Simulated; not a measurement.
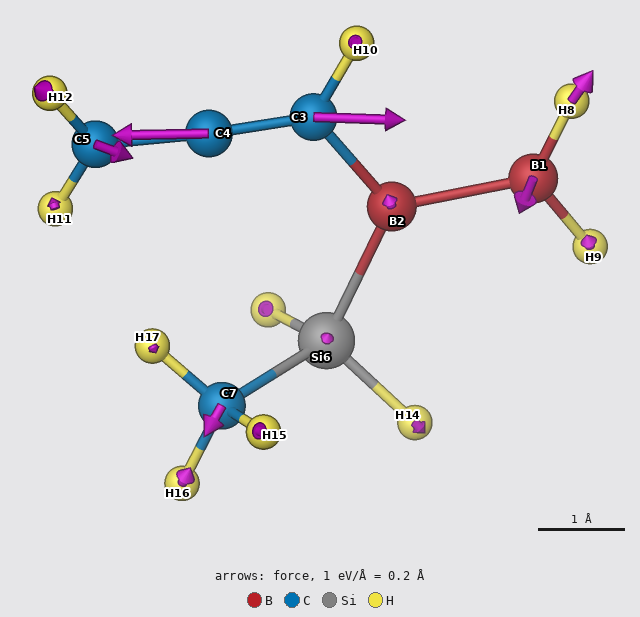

Starting geometry of C₄H₁₀B₂Si with the computed forces as purple arrows. A ball-and-stick model, seen at a tilt.

The run was meant to prepare an end point of a later path (torsion) calculation, from a guessed geometry; whether the relaxed structure still is that end point isn't judged here.

The calculation used RKS B3LYP/6-31G*.

Input
```yaml
crystal:
  periodic: [false, false, false]
  atoms:
    - { symbol: B, position_ang: [1.5091, -0.9499, 2.1415] }
    - { symbol: B, position_ang: [0.8689, -0.4217, 0.656] }
    - { symbol: C, position_ang: [0.753, -1.4546, -0.5303] }
    - { symbol: C, position_ang: [0.3312, -1.1283, -1.6697] }
    - { symbol: C, position_ang: [-0.2712, -0.8257, -2.8295] }
    - { symbol: Si, position_ang: [0.1278, 1.3922, 0.4979] }
    - { symbol: C, position_ang: [0.63188, 2.08624, -1.13016] }
    - { symbol: H, position_ang: [1.9027, -1.9888, 2.2659] }
    - { symbol: H, position_ang: [1.4802, -0.1355, 3.0822] }
    - { symbol: H, position_ang: [1.169, -2.4568, -0.3477] }
    - { symbol: H, position_ang: [-0.8449, 0.101, -2.8866] }
    - { symbol: H, position_ang: [-0.1321, -1.4627, -3.6488] }
    - { symbol: H, position_ang: [-1.32075, 1.38113, 0.55216] }
    - { symbol: H, position_ang: [0.65335, 2.23447, 1.54867] }
    - { symbol: H, position_ang: [1.75746, 2.1246, -1.21757] }
    - { symbol: H, position_ang: [0.19543, 3.13898, -1.24513] }
    - { symbol: H, position_ang: [0.23148, 1.47844, -1.95406] }
basis:
  gaussian: { orbitals: "6-31G*" }
hamiltonian:
  xc: b3lyp
relax:
  f_tol: 0.015
  max_steps: 40
```

Command:
```bash
dft run input.yaml --threads 2 --pin off --max-ram 3072MiB --backend cpu --events-out ev --progress --plain --runs-dir out
```

Q: What follows when this structure is relaxed?

A: It isn't relaxed: the largest force vector, on C4, is 5.75 eV/Å. The final displacements have little in common with the starting forces (cosine between the two patterns 0.00). After 33 accepted moves (35 points after the start) the energy has fallen by 2.663 eV. Largest force component: 4.8 eV/Å at the start, 0.0081 eV/Å at the end. The line search rejected the trial steps at points 20, 34 of the run, counted from 0. The largest move after the best rigid fit is that of H8, 1.76 Å. By element the largest moves are H 1.76 Å, C 0.46 Å, B 0.24 Å, Si 0.13 Å. Among the contacts that change: B2–Si6 1.966 → 2.060 Å, B1–H8 1.118 → 1.203 Å, B1–B2 1.702 → 1.628 Å, C3–C4 1.258 → 1.322 Å. Among the angles between lasting bonds that change: B1–B2–C3 118.7° → 132.3°, B1–B2–Si6 119.9° → 106.4°, H8–B1–H9 122.2° → 115.3°. Among other motions, groups turn about B1–B2 by about 90°, B2–Si6 by about 20°.

The B3LYP/6-31G* relaxation behind this (17 atoms in its input) took 3.4 min of wall time on 2 threads of Arm Neoverse V1, with a peak memory of 0.37 GiB. The host was shared, and the program was a development build.
